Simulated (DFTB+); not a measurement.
# Si₂AsH₇S: single-point calculation

The run: single-point calculation of Si₂AsH₇S. Method and program: GFN1-xTB, R-SCC, dispersion built in (DFTB+ 25.1).

The geometry comes from this level: GFN2-xTB.

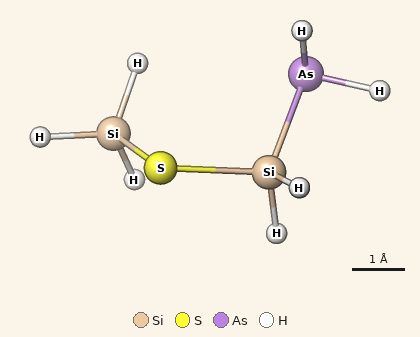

Figure 1. The structure as given in the input (ball-and-stick view, seen at a tilt).

The input (dftb_in.hsd)
```
# GFN1-XTB single point
Geometry = {
  TypeNames = {
    "Si" "S" "As" "H"
  }
  TypesAndCoordinates [Angstrom] = {
    1 0.118170 2.156830 0.109160
    2 -0.928280 0.736510 1.309200
    1 -0.862340 -1.061140 0.102430
    3 1.260760 -1.482980 -0.754700
    4 -0.034250 3.400330 0.840800
    4 1.512630 1.719610 0.001700
    4 -0.497090 2.191420 -1.215740
    4 -1.440960 -2.031910 1.029650
    4 -1.818460 -0.839480 -0.991590
    4 0.895260 -2.912970 -1.020630
    4 1.794540 -1.876230 0.589720
  }
}
Hamiltonian = xTB {
  Method = "GFN1-xTB"
  Charge = 0
  MaxSCCIterations = 100
  Mixer = Broyden {}
}
Options = {
  WriteResultsTag = Yes
}
InputVersion = 25.1
```

Command:
```bash
dftb+ > output.log
```

What the program printed
```
|  DFTB+ development version (commit: a23bfb2)

Reading input file 'dftb_in.hsd'
Parser version: 14

--------------------------------------------------------------------------------

Processed input in HSD format written to 'dftb_pin.hsd'

Starting initialization...
--------------------------------------------------------------------------------
OpenMP threads:              1
Chosen random seed:          1981472820
Current stacksize:           unlimited
Mode:                        Static calculation
Self consistent charges:     Yes
SCC-tolerance:                 0.100000E-04
Max. scc iterations:                    100
Shell resolved Hubbard:      Yes
Spin polarisation:           No
Nr. of up electrons:            13.000000
Nr. of down electrons:          13.000000
Periodic boundaries:         No
Electronic solver:           Relatively robust
Mixer:                       Broyden mixer
Mixing parameter:                  0.200000
Nr. of chrg. vec. in memory:            100
Max. SCC-cycles:                        100
tblite library version:      0.3.0
-> parametrization:          GFN1-xTB
-> repulsion:                Yes
-> dispersion:               Yes
-> halogen bonding:          Yes
-> electrostatics:           Yes
   -> isotropic:             Yes
   -> anisotropic:           No
   -> third-order:           Yes
Electronic temperature:              0.950045E-03 H      0.258520E-01 eV
Initial charges:             Set automatically (system chrg:   0.000E+00)
Included shells:            Si:  s, p, d
                             S:  s, p, d
                            As:  s, p, d
                             H:  s, s2
Extra options:
                             Mulliken analysis

--------------------------------------------------------------------------------

***  Geometry step: 0

 iSCC Total electronic   Diff electronic      SCC error
    1   -0.13656018E+02    0.00000000E+00    0.81370722E+00
    2   -0.13717766E+02   -0.13656018E+02    0.61914455E+00
    3   -0.13722915E+02   -0.61747622E-01    0.37463052E+00
    4   -0.13723586E+02   -0.51497684E-02    0.14371628E+00
    5   -0.13725673E+02   -0.67036133E-03    0.38817949E-01
    6   -0.13725746E+02   -0.20873461E-02    0.19969001E-01
    7   -0.13725906E+02   -0.72453660E-04    0.53556922E-02
    8   -0.13725906E+02   -0.16060136E-03    0.40194766E-02
    9   -0.13725910E+02    0.57458214E-06    0.14865015E-02
   10   -0.13725910E+02   -0.44211369E-05    0.50658148E-03
   11   -0.13725910E+02   -0.43732790E-06    0.35230173E-04
   12   -0.13725910E+02   -0.62699394E-07    0.34910125E-04
   13   -0.13725910E+02   -0.76799722E-09    0.64719830E-05

Total Energy:                      -13.6493408719 H         -371.4175 eV
Extrapolated to 0K:                -13.6493408719 H         -371.4175 eV
Total Mermin free energy:          -13.6493408719 H         -371.4175 eV
Force related energy:              -13.6493408719 H         -371.4175 eV

--------------------------------------------------------------------------------
--------------------------------------------------------------------------------
SCC                                    +       0.02 ( 80.5%)       0.03 ( 83.8%)
--------------------------------------------------------------------------------
Missing                                +       0.01 ( 19.5%)       0.01 ( 16.2%)
Total                                  =       0.03 (100.0%)       0.04 (100.0%)
--------------------------------------------------------------------------------
```

File detailed.out
```
Fermi distribution function

Calculation with static geometry

********************************************************************************
 iSCC Total electronic   Diff electronic      SCC error
   13   -0.13725910E+02   -0.76799722E-09    0.64719830E-05
********************************************************************************

 Total charge:    -0.00000000

 Atomic gross charges (e)
 Atom           Charge
    1       0.26327202
    2      -0.17118156
    3       0.23152019
    4       0.05694292
    5      -0.06479184
    6      -0.07883879
    7      -0.07364699
    8      -0.06915308
    9      -0.07722561
   10      -0.01114795
   11      -0.00574930

Nr. of electrons (up):     26.00000000
Atom populations (up)
 Atom       Population
    1       3.73672798
    2       6.17118156
    3       3.76847981
    4       4.94305708
    5       1.06479184
    6       1.07883879
    7       1.07364699
    8       1.06915308
    9       1.07722561
   10       1.01114795
   11       1.00574930

l-shell populations (up)
 Atom Sh.   l       Population
    1   1   0       1.26232247
    1   2   1       1.82888793
    1   3   2       0.64551759
    2   1   0       1.86790341
    2   2   1       4.31420968
    2   3   2      -0.01093152
    3   1   0       1.28181999
    3   2   1       1.80037965
    3   3   2       0.68628017
    4   1   0       1.78059268
    4   2   1       3.12755981
    4   3   2       0.03490459
    5   1   0       1.06665093
    5   2   0      -0.00185909
    6   1   0       1.08036099
    6   2   0      -0.00152220
    7   1   0       1.07606464
    7   2   0      -0.00241765
    8   1   0       1.07018949
    8   2   0      -0.00103640
    9   1   0       1.07949161
    9   2   0      -0.00226600
   10   1   0       1.00666878
   10   2   0       0.00447917
   11   1   0       1.00111683
   11   2   0       0.00463247

Orbital populations (up)
 Atom Sh.   l   m       Population  Label
    1   1   0   0       1.26232247  s
    1   2   1  -1       0.57651003  p_y
    1   2   1   0       0.62422677  p_z
    1   2   1   1       0.62815113  p_x
    1   3   2  -2       0.17527322  d_xy
    1   3   2  -1       0.09470080  d_yz
    1   3   2   0       0.11529869  d_z2
    1   3   2   1       0.19806870  d_xz
    1   3   2   2       0.06217618  d_x2-y2
    2   1   0   0       1.86790341  s
    2   2   1  -1       1.29938852  p_y
    2   2   1   0       1.45391474  p_z
    2   2   1   1       1.56090642  p_x
    2   3   2  -2      -0.00258336  d_xy
    2   3   2  -1      -0.00258202  d_yz
    2   3   2   0      -0.00413738  d_z2
    2   3   2   1      -0.00114253  d_xz
    2   3   2   2      -0.00048623  d_x2-y2
    3   1   0   0       1.28181999  s
    3   2   1  -1       0.51108578  p_y
    3   2   1   0       0.61086573  p_z
    3   2   1   1       0.67842814  p_x
    3   3   2  -2       0.09157492  d_xy
    3   3   2  -1       0.21316280  d_yz
    3   3   2   0       0.14162340  d_z2
    3   3   2   1       0.09529889  d_xz
    3   3   2   2       0.14462015  d_x2-y2
    4   1   0   0       1.78059268  s
    4   2   1  -1       0.98677950  p_y
    4   2   1   0       1.02465511  p_z
    4   2   1   1       1.11612520  p_x
    4   3   2  -2       0.00858385  d_xy
    4   3   2  -1       0.01344050  d_yz
    4   3   2   0       0.00276511  d_z2
    4   3   2   1       0.01145413  d_xz
    4   3   2   2      -0.00133901  d_x2-y2
    5   1   0   0       1.06665093  s
    5   2   0   0      -0.00185909  s2
    6   1   0   0       1.08036099  s
    6   2   0   0      -0.00152220  s2
    7   1   0   0       1.07606464  s
    7   2   0   0      -0.00241765  s2
    8   1   0   0       1.07018949  s
    8   2   0   0      -0.00103640  s2
    9   1   0   0       1.07949161  s
    9   2   0   0      -0.00226600  s2
   10   1   0   0       1.00666878  s
   10   2   0   0       0.00447917  s2
   11   1   0   0       1.00111683  s
   11   2   0   0       0.00463247  s2

Fermi level:                        -0.3047308804 H           -8.2921 eV
Band energy:                       -13.6757357025 H         -372.1357 eV
TS:                                  0.0000000000 H            0.0000 eV
Band free energy (E-TS):           -13.6757357025 H         -372.1357 eV
Extrapolated E(0K):                -13.6757357025 H         -372.1357 eV
Input / Output electrons (q):     26.0000000000     26.0000000000

Energy H0:                         -13.7337145416 H         -373.7134 eV
Energy SCC:                          0.0078040856 H            0.2124 eV
Total Electronic energy:           -13.7259104560 H         -373.5010 eV
Repulsive energy:                    0.0819480289 H            2.2299 eV
Halogen correction energy:           0.0000000000 H            0.0000 eV
Total energy:                      -13.6493408719 H         -371.4175 eV
Extrapolated to 0:                 -13.6493408719 H         -371.4175 eV
Total Mermin free energy:          -13.6493408719 H         -371.4175 eV
Force related energy:              -13.6493408719 H         -371.4175 eV

Non-constrained calculation

SCC converged

Dipole moment:    0.36940982   -0.29977684   -0.40393423 au
Dipole moment:    0.93894618   -0.76195680   -1.02669849 Debye
```

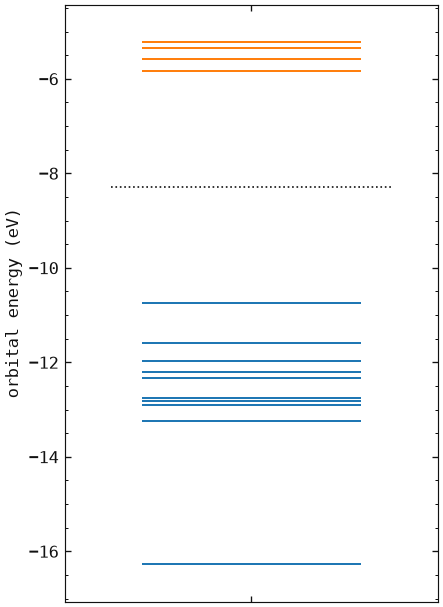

Figure 2. Orbital energies near the frontier; the dotted line parts filled from empty levels, and levels within 0.02 eV of each other stand side by side. Highest filled −10.74 eV, lowest empty −5.84 eV, 4.90 eV apart.

Results in brief

- outcome: converged
- Mermin free energy: −13.649341 hartree
- basis functions: 50
- HOMO: −10.74 eV
- LUMO: −5.84 eV
- dipole moment: 1.59 D
- hardware: 1 thread of Intel Xeon @ 2.50GHz (Skylake/Cascade Lake), 32 GiB of memory available, shared host
- peak memory: 0.072 GiB

Notes

Settings noted for this run: mixer.

Cost: the DFTB+ run behind this (11 atoms in its input) took 0.08 s (wall time) on one thread of Intel Xeon Platinum 8259CL (Skylake/Cascade Lake). The machine was shared with other jobs, which can slow a run.
